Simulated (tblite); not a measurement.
Run report: C$_{2}$H$_{2}$Cl$_{3}$F$_{3}$Si, geometry relaxation (part 1 of 2)

System: C$_{2}$H$_{2}$Cl$_{3}$F$_{3}$Si.
Method: GFN2-xTB geometry optimisation, gas phase (tblite 0.8.0).

It belongs to a series of runs on one base structure; here: H on Si replaced by CCl3.

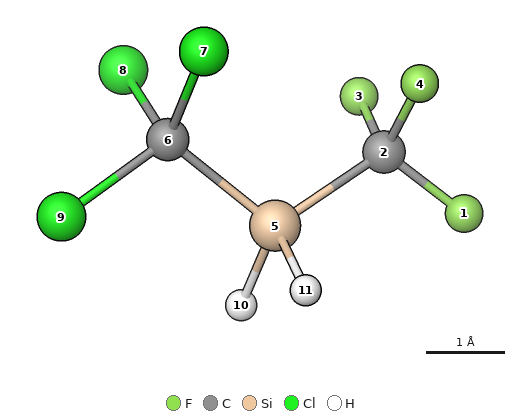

Fig. 1: The structure as given in the input (ball-and-stick view, seen at a tilt; atoms are numbered from 1 in the order of the input). Bond lengths as drawn: C–Cl 1.77 to 1.80 Å, C–F 1.34 to 1.35 Å, C–Si 1.81 to 1.82 Å and H–Si 1.50 Å.

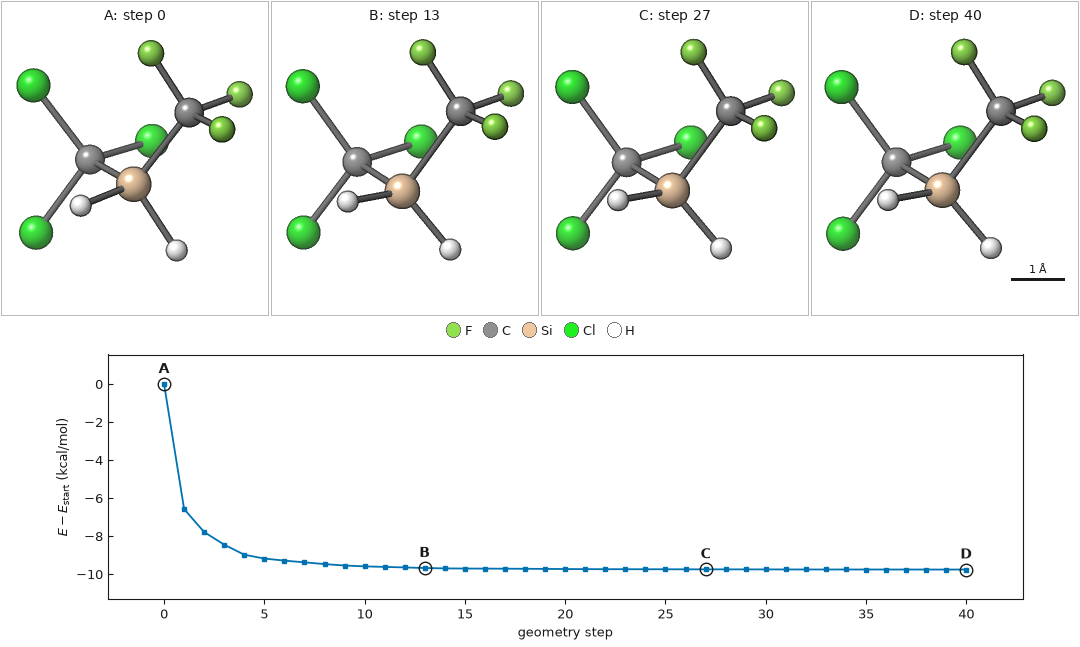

Fig. 2: Frames of the relaxation (ball-and-stick view, seen at a tilt) above the curves, on which the letters mark them (steps are counted from 0).

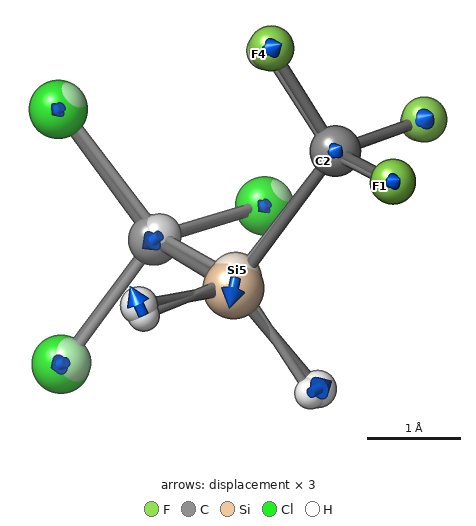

Fig. 3: Start (faint) and end (solid) with the displacements as blue arrows, magnified 3 times (ball-and-stick view, seen at a tilt). The two geometries are laid on each other by the best rigid fit. The largest moves after the best rigid fit, 0.12 Å, are those of Si5, H10 and H11. By element the largest moves are H 0.12 Å, Si 0.12 Å, C 0.10 Å, F 0.10 Å, Cl 0.09 Å. Among the contacts that change: C2–Si5 1.810 → 1.954 Å, Si5–C6 1.823 → 1.932 Å, Si5–H10 1.503 → 1.457 Å, C6–Cl9 1.800 → 1.776 Å. Among the angles that change: H10–Si5–H11 102.9° → 119.3°, C2–Si5–H11 111.3° → 106.3°, C2–Si5–H10 110.4° → 106.2°. Over 40 geometry steps the energy falls by 9.75 kcal/mol. Largest force component: 4.3 eV/Å at the start, 0.007 eV/Å at the end. (Atoms are counted from 1 in the order of the input.)

The input and output of the run follow.

Input file
```
{"job": {"kind": "relax", "xc": "GFN2-xTB", "basis": "xTB"}, "charge": 0, "multiplicity": 1}
F     -2.581900     0.378700    -0.624700
C     -1.501300    -0.312200    -0.234700
F     -1.361500    -1.363800    -1.076800
F     -1.791700    -0.827600     0.983300
Si    -0.021100     0.728500    -0.183400
C      1.426900    -0.244200     0.347800
Cl     1.196500    -0.878500     1.991400
Cl     1.763900    -1.578800    -0.770500
Cl     2.869100     0.833000     0.368500
H      0.229500     1.350800    -1.528500
H     -0.223000     1.916900     0.701800
```

The first line tells a small driver script what to run in tblite; the rest is the geometry in Å.

Launched with:
```bash
OMP_NUM_THREADS=1 python <driver script> task.json out
```

Log
```
step      E/eV     max force
  0    -948.35863    4.489
  1    -948.64356    1.345
  2    -948.69590    0.533
  3    -948.72465    0.549
  4    -948.74761    0.326
  5    -948.75632    0.235
  6    -948.76101    0.170
  7    -948.76493    0.179
  8    -948.76890    0.196
  9    -948.77216    0.145
 10    -948.77414    0.104
 11    -948.77533    0.133
 12    -948.77656    0.155
 13    -948.77787    0.129
 14    -948.77873    0.071
 15    -948.77908    0.052
 16    -948.77925    0.051
 17    -948.77942    0.046
 18    -948.77964    0.065
 19    -948.77992    0.085
 20    -948.78020    0.074
 21    -948.78041    0.042
 22    -948.78053    0.027
 23    -948.78060    0.031
 24    -948.78067    0.032
 25    -948.78076    0.028
 26    -948.78086    0.027
 27    -948.78091    0.022
 28    -948.78095    0.021
 29    -948.78099    0.021
 30    -948.78105    0.035
 31    -948.78114    0.038
 32    -948.78121    0.023
 33    -948.78123    0.012
 34    -948.78124    0.012
 35    -948.78126    0.011
 36    -948.78128    0.016
 37    -948.78131    0.017
 38    -948.78135    0.018
 39    -948.78138    0.014
 40    -948.78139    0.009
```

Trajectory as extended XYZ (Å, eV, eV/Å), 41 frames, from step=0 to step=40
```
11
Properties=species:S:1:pos:R:3:forces:R:3 step=0 energy=-948.35863
F    -2.5819    0.3787   -0.6247   -0.1100  -0.2070  -0.0570
C    -1.5013   -0.3122   -0.2347   -1.9910  -1.8000   0.1050
F    -1.3615   -1.3638   -1.0768   -0.3730   0.1880   0.1850
F    -1.7917   -0.8276    0.9833   -0.2160  -0.0530  -0.2880
Si   -0.0211    0.7285   -0.1834    1.0150   4.2600  -0.9860
C     1.4269   -0.2442    0.3478    2.0470  -0.9600   0.6770
Cl    1.1965   -0.8785    1.9914    0.0080  -0.0390   0.0470
Cl    1.7639   -1.5788   -0.7705    0.0120  -0.0720  -0.0320
Cl    2.8691    0.8330    0.3685   -0.2350  -0.1410  -0.0040
H     0.2295    1.3508   -1.5285   -0.1220  -0.5460   0.4090
H    -0.2230    1.9169    0.7018   -0.0350  -0.6310  -0.0570
11
Properties=species:S:1:pos:R:3:forces:R:3 step=1 energy=-948.64356
F    -2.5835    0.3757   -0.6256   -0.6370  -0.0940  -0.1760
C    -1.5298   -0.3379   -0.2332    0.4130   0.1380   0.1080
F    -1.3668   -1.3611   -1.0742   -0.4000  -0.3330  -0.1470
F    -1.7948   -0.8284    0.9792   -0.4210  -0.3370   0.1880
Si   -0.0066    0.7893   -0.1975    0.2900   1.2610  -0.3680
C     1.4562   -0.2579    0.3575    0.5980  -0.0880   0.1660
Cl    1.1966   -0.8790    1.9920    0.0450  -0.1060   0.1460
Cl    1.7640   -1.5798   -0.7710    0.0760  -0.1710  -0.0670
Cl    2.8658    0.8310    0.3684    0.0960  -0.0400   0.0370
H     0.2277    1.3430   -1.5227    0.0290  -0.1980  -0.2230
H    -0.2235    1.9079    0.7010   -0.0910  -0.0320   0.3360
11
Properties=species:S:1:pos:R:3:forces:R:3 step=2 energy=-948.69590
F    -2.5949    0.3737   -0.6288   -0.2550  -0.2530  -0.0370
C    -1.5256   -0.3384   -0.2311    0.1330   0.1670   0.0280
F    -1.3745   -1.3667   -1.0765   -0.3220  -0.0880   0.0280
F    -1.8026   -0.8345    0.9820   -0.2700  -0.1750  -0.0550
Si    0.0002    0.8184   -0.2055    0.2650   0.3030  -0.0480
C     1.4700   -0.2610    0.3615    0.1000   0.1530  -0.0040
Cl    1.1974   -0.8810    1.9947    0.0660  -0.1010   0.1220
Cl    1.7654   -1.5830   -0.7722    0.0870  -0.1490  -0.0380
Cl    2.8671    0.8301    0.3691    0.2170  -0.0070   0.0530
H     0.2280    1.3386   -1.5260    0.0930  -0.0400  -0.5230
H    -0.2251    1.9063    0.7069   -0.1130   0.1910   0.4740
11
Properties=species:S:1:pos:R:3:forces:R:3 step=3 energy=-948.72465
F    -2.6047    0.3672   -0.6307   -0.0460  -0.2600   0.0320
C    -1.5233   -0.3367   -0.2297   -0.0420   0.1170  -0.0190
F    -1.3847   -1.3704   -1.0765   -0.2130   0.0610   0.1100
F    -1.8116   -0.8405    0.9815   -0.1400  -0.0490  -0.1650
Si    0.0096    0.8397   -0.2104    0.1100  -0.1230   0.0820
C     1.4792   -0.2596    0.3635   -0.1010   0.1860  -0.0640
Cl    1.1992   -0.8839    1.9984    0.0830  -0.0630   0.0410
Cl    1.7678   -1.5875   -0.7735    0.0760  -0.0690   0.0240
Cl    2.8722    0.8295    0.3705    0.2600  -0.0080   0.0610
H     0.2301    1.3356   -1.5384    0.1060   0.0030  -0.5390
H    -0.2283    1.9094    0.7194   -0.0930   0.2050   0.4380
11
Properties=species:S:1:pos:R:3:forces:R:3 step=4 energy=-948.74761
F    -2.6149    0.3559   -0.6320    0.0560  -0.1530   0.0560
C    -1.5227   -0.3336   -0.2287   -0.1580   0.0420  -0.0480
F    -1.3986   -1.3725   -1.0742   -0.0610   0.1260   0.1060
F    -1.8227   -0.8470    0.9776   -0.0140   0.0530  -0.1610
Si    0.0201    0.8592   -0.2139   -0.0860  -0.2620   0.0820
C     1.4868   -0.2554    0.3645   -0.1720   0.1390  -0.0770
Cl    1.2026   -0.8879    2.0023    0.0950  -0.0030  -0.0690
Cl    1.7716   -1.5927   -0.7739    0.0520   0.0440   0.0970
Cl    2.8822    0.8286    0.3731    0.2470  -0.0350   0.0640
H     0.2341    1.3324   -1.5604    0.0790  -0.0310  -0.3150
H    -0.2330    1.9157    0.7398   -0.0370   0.0800   0.2650
11
Properties=species:S:1:pos:R:3:forces:R:3 step=5 energy=-948.75632
F    -2.6194    0.3487   -0.6319    0.0030  -0.0340   0.0270
C    -1.5247   -0.3315   -0.2290   -0.1280   0.0150  -0.0410
F    -1.4059   -1.3717   -1.0717    0.0190   0.0820   0.0370
F    -1.8282   -0.8493    0.9736    0.0230   0.0690  -0.0710
Si    0.0231    0.8652   -0.2148   -0.1680  -0.1630   0.0180
C     1.4881   -0.2515    0.3639   -0.1090   0.0890  -0.0530
Cl    1.2058   -0.8896    2.0028    0.0880   0.0300  -0.1130
Cl    1.7742   -1.5942   -0.7724    0.0340   0.0950   0.1150
Cl    2.8909    0.8274    0.3754    0.1900  -0.0620   0.0590
H     0.2371    1.3300   -1.5749    0.0460  -0.0800  -0.1000
H    -0.2357    1.9193    0.7531    0.0020  -0.0420   0.1200
11
Properties=species:S:1:pos:R:3:forces:R:3 step=6 energy=-948.76101
F    -2.6219    0.3449   -0.6315   -0.0770   0.0470  -0.0080
C    -1.5276   -0.3300   -0.2299   -0.0670   0.0050  -0.0230
F    -1.4089   -1.3701   -1.0701    0.0500   0.0230  -0.0280
F    -1.8305   -0.8492    0.9707    0.0220   0.0540   0.0140
Si    0.0212    0.8653   -0.2151   -0.1650  -0.0240  -0.0350
C     1.4868   -0.2480    0.3626   -0.0180   0.0600  -0.0240
Cl    1.2091   -0.8898    2.0008    0.0690   0.0450  -0.1070
Cl    1.7761   -1.5931   -0.7694    0.0210   0.1010   0.0950
Cl    2.8986    0.8256    0.3776    0.1280  -0.0760   0.0490
H     0.2394    1.3271   -1.5833    0.0170  -0.1140   0.0400
H    -0.2368    1.9200    0.7616    0.0200  -0.1210   0.0270
11
Properties=species:S:1:pos:R:3:forces:R:3 step=7 energy=-948.76493
F    -2.6253    0.3430   -0.6313   -0.1300   0.0840  -0.0340
C    -1.5311   -0.3286   -0.2310   -0.0250  -0.0030  -0.0090
F    -1.4101   -1.3683   -1.0695    0.0520  -0.0190  -0.0710
F    -1.8316   -0.8478    0.9688    0.0080   0.0340   0.0710
Si    0.0161    0.8641   -0.2158   -0.1030   0.0910  -0.0630
C     1.4851   -0.2438    0.3611    0.0650   0.0510   0.0010
Cl    1.2130   -0.8890    1.9970    0.0400   0.0490  -0.0690
Cl    1.7779   -1.5900   -0.7651    0.0110   0.0810   0.0480
Cl    2.9072    0.8226    0.3804    0.0670  -0.0740   0.0350
H     0.2415    1.3226   -1.5889   -0.0080  -0.1300   0.1230
H    -0.2373    1.9179    0.7685    0.0230  -0.1650  -0.0330
11
Properties=species:S:1:pos:R:3:forces:R:3 step=8 energy=-948.76890
F    -2.6312    0.3424   -0.6317   -0.1370   0.0770  -0.0420
C    -1.5358   -0.3272   -0.2326   -0.0100  -0.0040  -0.0020
F    -1.4103   -1.3665   -1.0701    0.0330  -0.0330  -0.0840
F    -1.8326   -0.8456    0.9679   -0.0070   0.0190   0.0880
Si    0.0089    0.8638   -0.2175   -0.0010   0.1420  -0.0570
C     1.4843   -0.2380    0.3593    0.1210   0.0520   0.0180
Cl    1.2179   -0.8871    1.9917    0.0010   0.0490  -0.0080
Cl    1.7801   -1.5852   -0.7598    0.0010   0.0450  -0.0200
Cl    2.9178    0.8180    0.3840    0.0150  -0.0540   0.0180
H     0.2436    1.3153   -1.5928   -0.0290  -0.1240   0.1490
H    -0.2374    1.9127    0.7755    0.0140  -0.1690  -0.0610
11
Properties=species:S:1:pos:R:3:forces:R:3 step=9 energy=-948.77216
F    -2.6385    0.3428   -0.6325   -0.0930   0.0300  -0.0300
C    -1.5407   -0.3260   -0.2340   -0.0120   0.0060  -0.0020
F    -1.4101   -1.3651   -1.0718    0.0010  -0.0120  -0.0610
F    -1.8336   -0.8431    0.9682   -0.0180   0.0160   0.0570
Si    0.0028    0.8655   -0.2197    0.0810   0.0890  -0.0180
C     1.4855   -0.2316    0.3579    0.1260   0.0490   0.0220
Cl    1.2223   -0.8846    1.9870   -0.0310   0.0480   0.0480
Cl    1.7822   -1.5802   -0.7555   -0.0060   0.0120  -0.0780
Cl    2.9277    0.8130    0.3876   -0.0080  -0.0190   0.0030
H     0.2450    1.3066   -1.5942   -0.0350  -0.0930   0.1060
H    -0.2373    1.9052    0.7810   -0.0040  -0.1260  -0.0480
11
Properties=species:S:1:pos:R:3:forces:R:3 step=10 energy=-948.77414
F    -2.6445    0.3433   -0.6335   -0.0340  -0.0150  -0.0100
C    -1.5442   -0.3252   -0.2351   -0.0140   0.0190  -0.0050
F    -1.4101   -1.3642   -1.0737   -0.0240   0.0200  -0.0230
F    -1.8345   -0.8411    0.9691   -0.0190   0.0220   0.0070
Si    0.0007    0.8678   -0.2212    0.0990  -0.0200   0.0260
C     1.4884   -0.2267    0.3574    0.0910   0.0320   0.0180
Cl    1.2244   -0.8821    1.9851   -0.0440   0.0480   0.0680
Cl    1.7834   -1.5768   -0.7543   -0.0090   0.0030  -0.0980
Cl    2.9340    0.8096    0.3899    0.0010   0.0120  -0.0030
H     0.2453    1.2996   -1.5935   -0.0270  -0.0550   0.0310
H    -0.2375    1.8985    0.7839   -0.0190  -0.0640  -0.0100
11
Properties=species:S:1:pos:R:3:forces:R:3 step=11 energy=-948.77533
F    -2.6484    0.3432   -0.6343    0.0080  -0.0360   0.0040
C    -1.5464   -0.3244   -0.2357   -0.0100   0.0260  -0.0070
F    -1.4106   -1.3633   -1.0752   -0.0340   0.0400   0.0040
F    -1.8355   -0.8397    0.9698   -0.0160   0.0260  -0.0270
Si    0.0016    0.8689   -0.2216    0.0730  -0.1000   0.0490
C     1.4920   -0.2235    0.3575    0.0520   0.0030   0.0120
Cl    1.2247   -0.8798    1.9854   -0.0410   0.0480   0.0580
Cl    1.7838   -1.5750   -0.7556   -0.0100   0.0110  -0.0860
Cl    2.9373    0.8080    0.3910    0.0200   0.0300  -0.0040
H     0.2450    1.2947   -1.5926   -0.0160  -0.0290  -0.0250
H    -0.2380    1.8936    0.7853   -0.0260  -0.0190   0.0220
11
Properties=species:S:1:pos:R:3:forces:R:3 step=12 energy=-948.77656
F    -2.6524    0.3425   -0.6350    0.0400  -0.0350   0.0120
C    -1.5485   -0.3230   -0.2364   -0.0020   0.0250  -0.0060
F    -1.4119   -1.3618   -1.0767   -0.0360   0.0460   0.0210
F    -1.8369   -0.8378    0.9700   -0.0120   0.0250  -0.0470
Si    0.0038    0.8683   -0.2211    0.0300  -0.1420   0.0530
C     1.4967   -0.2205    0.3580    0.0110  -0.0350   0.0090
Cl    1.2241   -0.8766    1.9869   -0.0290   0.0470   0.0340
Cl    1.7841   -1.5729   -0.7587   -0.0090   0.0270  -0.0580
Cl    2.9411    0.8070    0.3921    0.0400   0.0400  -0.0030
H     0.2443    1.2892   -1.5922   -0.0060  -0.0100  -0.0580
H    -0.2390    1.8883    0.7872   -0.0270   0.0130   0.0430
11
Properties=species:S:1:pos:R:3:forces:R:3 step=13 energy=-948.77787
F    -2.6565    0.3413   -0.6357    0.0560  -0.0120   0.0120
C    -1.5510   -0.3210   -0.2374    0.0090   0.0130  -0.0020
F    -1.4140   -1.3592   -1.0783   -0.0320   0.0310   0.0240
F    -1.8387   -0.8351    0.9695   -0.0110   0.0140  -0.0440
Si    0.0067    0.8651   -0.2197   -0.0170  -0.1230   0.0350
C     1.5026   -0.2177    0.3587   -0.0210  -0.0680   0.0060
Cl    1.2230   -0.8717    1.9891   -0.0090   0.0410   0.0040
Cl    1.7842   -1.5698   -0.7632   -0.0030   0.0400  -0.0210
Cl    2.9465    0.8066    0.3934    0.0490   0.0410  -0.0010
H     0.2433    1.2823   -1.5925    0.0010  -0.0020  -0.0590
H    -0.2406    1.8820    0.7901   -0.0210   0.0250   0.0450
11
Properties=species:S:1:pos:R:3:forces:R:3 step=14 energy=-948.77873
F    -2.6587    0.3405   -0.6361    0.0490   0.0210   0.0050
C    -1.5526   -0.3192   -0.2382    0.0150  -0.0040   0.0030
F    -1.4160   -1.3569   -1.0791   -0.0240   0.0040   0.0130
F    -1.8403   -0.8328    0.9685   -0.0130  -0.0020  -0.0220
Si    0.0084    0.8606   -0.2182   -0.0330  -0.0510   0.0080
C     1.5065   -0.2168    0.3594   -0.0270  -0.0660   0.0040
Cl    1.2221   -0.8673    1.9906    0.0050   0.0290  -0.0110
Cl    1.7843   -1.5666   -0.7668    0.0030   0.0370   0.0030
Cl    2.9513    0.8068    0.3944    0.0360   0.0280   0.0000
H     0.2426    1.2769   -1.5934    0.0000  -0.0060  -0.0300
H    -0.2422    1.8775    0.7929   -0.0130   0.0110   0.0270
11
Properties=species:S:1:pos:R:3:forces:R:3 step=15 energy=-948.77908
F    -2.6586    0.3407   -0.6362    0.0350   0.0390  -0.0020
C    -1.5529   -0.3186   -0.2384    0.0120  -0.0140   0.0050
F    -1.4171   -1.3559   -1.0793   -0.0190  -0.0160   0.0000
F    -1.8410   -0.8319    0.9678   -0.0160  -0.0130  -0.0010
Si    0.0083    0.8578   -0.2174   -0.0200   0.0070  -0.0060
C     1.5075   -0.2175    0.3597   -0.0160  -0.0370   0.0020
Cl    1.2219   -0.8650    1.9910    0.0100   0.0170  -0.0080
Cl    1.7843   -1.5646   -0.7682    0.0080   0.0240   0.0050
Cl    2.9539    0.8074    0.3948    0.0150   0.0130  -0.0010
H     0.2422    1.2746   -1.5940   -0.0030  -0.0140  -0.0030
H    -0.2430    1.8757    0.7943   -0.0070  -0.0060   0.0090
11
Properties=species:S:1:pos:R:3:forces:R:3 step=16 energy=-948.77925
F    -2.6577    0.3415   -0.6362    0.0270   0.0430  -0.0050
C    -1.5528   -0.3187   -0.2384    0.0070  -0.0170   0.0050
F    -1.4179   -1.3559   -1.0793   -0.0170  -0.0220  -0.0050
F    -1.8415   -0.8319    0.9675   -0.0170  -0.0160   0.0070
Si    0.0079    0.8567   -0.2172   -0.0020   0.0280  -0.0080
C     1.5073   -0.2186    0.3598   -0.0050  -0.0050  -0.0010
Cl    1.2219   -0.8639    1.9910    0.0100   0.0090  -0.0010
Cl    1.7845   -1.5634   -0.7686    0.0110   0.0100   0.0000
Cl    2.9549    0.8080    0.3948   -0.0010   0.0020  -0.0010
H     0.2421    1.2737   -1.5943   -0.0060  -0.0170   0.0080
H    -0.2434    1.8752    0.7949   -0.0050  -0.0150   0.0000
11
Properties=species:S:1:pos:R:3:forces:R:3 step=17 energy=-948.77942
F    -2.6562    0.3432   -0.6363    0.0220   0.0400  -0.0050
C    -1.5525   -0.3191   -0.2383    0.0010  -0.0160   0.0030
F    -1.4189   -1.3563   -1.0793   -0.0160  -0.0220  -0.0060
F    -1.8424   -0.8322    0.9673   -0.0170  -0.0160   0.0090
Si    0.0074    0.8562   -0.2171    0.0120   0.0300  -0.0050
C     1.5070   -0.2197    0.3598    0.0050   0.0290  -0.0040
Cl    1.2222   -0.8628    1.9909    0.0090   0.0000   0.0070
Cl    1.7849   -1.5622   -0.7689    0.0120  -0.0040  -0.0050
Cl    2.9559    0.8085    0.3949   -0.0160  -0.0070  -0.0020
H     0.2418    1.2726   -1.5946   -0.0070  -0.0170   0.0110
H    -0.2439    1.8745    0.7956   -0.0050  -0.0180  -0.0040
```

Time and hardware: the GFN2-xTB geometry optimisation behind this (11 atoms in its input) took 0.63 s on one thread of Arm Neoverse N1, with a peak memory of 0.18 GiB. The host was shared, so the time is rough.
